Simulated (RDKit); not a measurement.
# One shape, several levels: C5H6 (SMILES C1=CC2CC12)

Wanted: a comparison of 3 runs (MMFF94, UFF, extended Hückel) of C5H6. 

The calculation is run with RDKit 2026.09.1.

1 further run of the same task is left out (set aside as unsound or not needed).

**1. Starting point**

C5H6 has 11 atoms, charge 0, and is taken as a singlet. SMILES: `C1=CC2CC12`. The coordinates come from a GFN2-xTB relaxation.

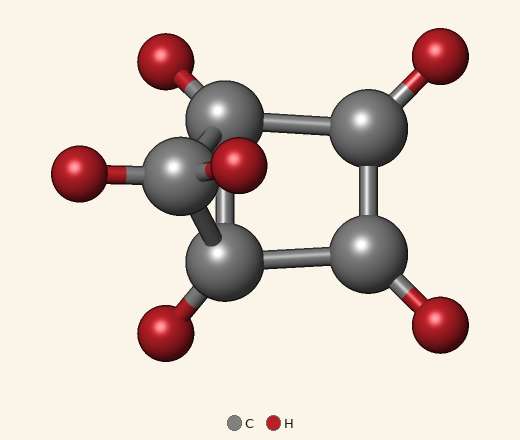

The structure, seen from a chosen angle (carbon grey, hydrogen red).

**2. The energy at MMFF94 (run 1)**

The input, mol.xyz:

```xyz
11

C     -0.786060     0.266670    -1.052750
C     -0.834240    -0.933340    -0.479180
C      0.483590    -0.740670     0.241240
C      0.359150     0.502140     1.082050
C      0.537500     0.620810    -0.408060
H     -1.450680     0.841250    -1.669300
H     -1.553130    -1.730000    -0.442170
H      1.262350    -1.469460     0.374090
H     -0.595760     0.750580     1.523930
H      1.211150     0.761550     1.697100
H      1.366120     1.130480    -0.866950
```

The input, run.py:

```python
import json
import numpy as np
from rdkit import Chem
from rdkit.Chem import AllChem
from rdkit.Chem import rdDetermineBonds

m = Chem.MolFromXYZFile("mol.xyz")
rdDetermineBonds.DetermineBonds(m, charge=0)
print("perceived SMILES:", Chem.MolToSmiles(Chem.RemoveHs(m)))
symbols = [a.GetSymbol() for a in m.GetAtoms()]
start = m.GetConformer().GetPositions().copy()

props = AllChem.MMFFGetMoleculeProperties(m, mmffVariant="MMFF94")
ff = AllChem.MMFFGetMoleculeForceField(m, props)
e = ff.CalcEnergy()
g = np.array(ff.CalcGrad()).reshape(-1, 3)
print(f"MMFF94 energy {e:.5f} kcal/mol, gradient norm {np.linalg.norm(g):.4f} kcal/mol/angstrom")
print("atom  type  charge   gradient")
for i, a in enumerate(symbols):
    print(f"{a:<2}{i + 1:<3} {props.GetMMFFAtomType(i):4d} {props.GetMMFFPartialCharge(i):8.4f}  " + " ".join(f"{c:9.4f}" for c in g[i]))
names = ["Bond", "Angle", "StretchBend", "Oop", "Torsion", "VdW", "Ele"]
terms = []
for name in names:
    for other in names:
        getattr(props, f"SetMMFF{other}Term")(other == name)
    terms.append(AllChem.MMFFGetMoleculeForceField(m, props).CalcEnergy())
    print(f"{name:<12} {terms[-1]:11.5f} kcal/mol")
json.dump(dict(symbols=symbols, start=start.tolist(), energy=e, gradient=g.tolist(), charges_other=[props.GetMMFFPartialCharge(i) for i in range(len(symbols))], atom_types=[str(props.GetMMFFAtomType(i)) for i in range(len(symbols))], energy_term_names=names, energy_terms=terms), open("results.json", "w"))
```

Launch:

```bash
$ python run.py
```

Log:

```text
perceived SMILES: C1=C[C@H]2C[C@@H]12
MMFF94 energy 27.68255 kcal/mol, gradient norm 119.0047 kcal/mol/angstrom
atom  type  charge   gradient
C 1     30  -0.2210    -8.4420  -28.9187   41.8156
C 2     30  -0.2210    -5.3250   51.5703    3.9783
C 3     22  -0.0290    30.1434  -29.1389   -7.3108
C 4     22  -0.2000   -61.7177  -11.1115  -28.5438
C 5     22  -0.0290    31.2416   10.4160  -25.8236
H 6      5   0.1500     7.6721   -0.9088    8.7398
H 7      5   0.1500     7.8486    6.5208    4.8783
H 8      5   0.1000    -1.8132   -6.0403    7.8578
H 9      5   0.1000     1.2496   -1.5199   -3.0625
H 10     5   0.1000    -0.1244   -1.1626   -2.4225
H 11     5   0.1000    -0.7328   10.2937   -0.1065
Bond             0.31260 kcal/mol
Angle           20.75943 kcal/mol
StretchBend     -0.29009 kcal/mol
Oop              0.02565 kcal/mol
Torsion          4.37116 kcal/mol
VdW              2.06746 kcal/mol
Ele              0.43634 kcal/mol
```

It took 0.2 s on 1 thread of Arm Neoverse V1, shared host.

**3. The energy at UFF (run 2)**

The input, mol.sdf:

```

     RDKit          3D

 11 12  0  0  0  0  0  0  0  0999 V2000
   -0.7861    0.2667   -1.0528 C   0  0  0  0  0  0  0  0  0  0  0  0
   -0.8342   -0.9333   -0.4792 C   0  0  0  0  0  0  0  0  0  0  0  0
    0.4836   -0.7407    0.2412 C   0  0  2  0  0  0  0  0  0  0  0  0
    0.3592    0.5021    1.0820 C   0  0  0  0  0  0  0  0  0  0  0  0
    0.5375    0.6208   -0.4081 C   0  0  2  0  0  0  0  0  0  0  0  0
   -1.4507    0.8412   -1.6693 H   0  0  0  0  0  0  0  0  0  0  0  0
   -1.5531   -1.7300   -0.4422 H   0  0  0  0  0  0  0  0  0  0  0  0
    1.2624   -1.4695    0.3741 H   0  0  0  0  0  0  0  0  0  0  0  0
   -0.5958    0.7506    1.5239 H   0  0  0  0  0  0  0  0  0  0  0  0
    1.2112    0.7615    1.6971 H   0  0  0  0  0  0  0  0  0  0  0  0
    1.3661    1.1305   -0.8670 H   0  0  0  0  0  0  0  0  0  0  0  0
  2  1  2  0
  3  2  1  0
  4  3  1  0
  5  4  1  0
  5  3  1  0
  5  1  1  0
  6  1  1  0
  7  2  1  0
  3  8  1  1
  9  4  1  0
 10  4  1  0
  5 11  1  1
M  END
$$$$
```

The input, ff.py:

```python
import json
import numpy as np
from rdkit import Chem
from rdkit.Chem import AllChem

mol = Chem.MolFromMolFile("mol.sdf", removeHs=False)
symbols = [a.GetSymbol() for a in mol.GetAtoms()]
start = mol.GetConformer().GetPositions().copy()

ff = AllChem.UFFGetMoleculeForceField(mol)
e = ff.CalcEnergy()
g = np.array(ff.CalcGrad()).reshape(-1, 3)
print(f"UFF energy {e:.5f} kcal/mol, gradient norm {np.linalg.norm(g):.4f} kcal/mol/angstrom")
json.dump(dict(symbols=symbols, start=start.tolist(), energy=e, gradient=g.tolist()), open("results.json", "w"))
```

Launch:

```bash
$ python ff.py
```

Log:

```text
UFF energy 333.55312 kcal/mol, gradient norm 237.5037 kcal/mol/angstrom
```

Wall time 0.18 s (1 thread of Arm Neoverse V1, shared host).

**4. Energy and one-electron properties at extended Hückel (run 3)**

mol.xyz is that of step 2.

The input, job.py:

```python
# eht eht with RDKit
import json
import numpy as np
from rdkit import Chem
from rdkit.Chem import AllChem
from rdkit.Chem import rdDetermineBonds
from rdkit.Chem import rdEHTTools

m = Chem.MolFromXYZFile("mol.xyz")
symbols = [a.GetSymbol() for a in m.GetAtoms()]
start = m.GetConformer().GetPositions().copy()

ok, res = rdEHTTools.RunMol(m, keepOverlapAndHamiltonianMatrices=True)
if not ok:
    raise RuntimeError("the extended Hueckel run failed")
eps = np.array(res.GetOrbitalEnergies())
nel = res.numElectrons
homo = (nel + 1) // 2 - 1
print(f"{res.numOrbitals} orbitals, {nel} valence electrons, sum of one-electron energies {res.totalEnergy:.4f} eV")
for i in range(max(0, homo - 5), min(len(eps), homo + 4)):
    print(f"{i + 1:4d} {eps[i]:10.4f} eV", "(HOMO)" if i == homo else "(LUMO)" if i == homo + 1 else "")
q = np.array(res.GetAtomicCharges())
print("Mulliken charges:", " ".join(f"{a}{i + 1}={c:+.3f}" for i, (a, c) in enumerate(zip(symbols, q))))
op = res.GetReducedOverlapPopulationMatrix()
pairs = [(k, i, op[i * (i + 1) // 2 + k]) for i in range(len(symbols)) for k in range(i) if abs(op[i * (i + 1) // 2 + k]) > 0.1]
print("reduced overlap populations above 0.1")
for k, i, p in pairs:
    print(f"  {symbols[k]}{k + 1}-{symbols[i]}{i + 1} {p:7.3f}")
json.dump(dict(symbols=symbols, start=start.tolist(), energy=res.totalEnergy * 23.060548, homo=eps[homo], lumo=eps[homo + 1] if homo + 1 < len(eps) else None, orbital_energies=eps.round(4).tolist(), charges_mulliken=q.tolist(), bond_orders=[[k + 1, i + 1, round(p, 4)] for k, i, p in pairs], nel=nel), open("results.json", "w"))
```

Launch:

```bash
$ python job.py
```

Log:

```text
26 orbitals, 26 valence electrons, sum of one-electron energies -460.0939 eV
   8   -15.1455 eV
   9   -13.9837 eV
  10   -13.7609 eV
  11   -13.4085 eV
  12   -13.0671 eV
  13   -11.7467 eV (HOMO)
  14    -8.2507 eV (LUMO)
  15    -3.3597 eV
  16     2.9306 eV
Mulliken charges: C1=-0.092 C2=-0.092 C3=-0.016 C4=+0.023 C5=-0.016 H6=+0.044 H7=+0.044 H8=+0.033 H9=+0.020 H10=+0.021 H11=+0.032
reduced overlap populations above 0.1
  C1-C2   1.288
  C1-C3  -0.152
  C2-C3   0.726
  C3-C4   0.672
  C1-C5   0.726
  C2-C5  -0.152
  C3-C5   0.612
  C4-C5   0.672
  C1-H6   0.795
  C2-H7   0.795
  C3-H8   0.798
  C4-H9   0.805
  C4-H10   0.801
  C5-H11   0.798
```

Wall time 0.18 s (1 thread of Arm Neoverse V1, shared host).

Atomic charges (e):

| atom | Mulliken |
| --- | --- |
| C1 | -0.092 |
| C2 | -0.092 |
| C3 | -0.016 |
| C4 | +0.023 |
| C5 | -0.016 |
| H6 | +0.044 |
| H7 | +0.044 |
| H8 | +0.033 |
| H9 | +0.020 |
| H10 | +0.021 |
| H11 | +0.032 |

**5. The series**

| run | level | task | energy (Eh) | largest force (eV/Å) | wall time |
| --- | --- | --- | --- | --- | --- |
| 1 | MMFF94 | energy | 0.044115 | 2.988 | 0.2 s |
| 2 | UFF | energy | 0.531551 | 5.223 | 0.18 s |
| 3 | extended Hückel | properties | -16.908140 | – | 0.18 s |

**6. Summary of results**

| quantity | value |
| --- | --- |
| run 3: sum of orbital energies | -16.90814 Eh |
| run 3: HOMO energy | -11.75 eV |
| run 3: LUMO energy | -8.25 eV |
| run 3: HOMO–LUMO gap | 3.50 eV |

In words: Force-field and semi-empirical energies have zeros of their own, so their totals don't compare. All runs together took 0.56 s, the longest 0.2 s.
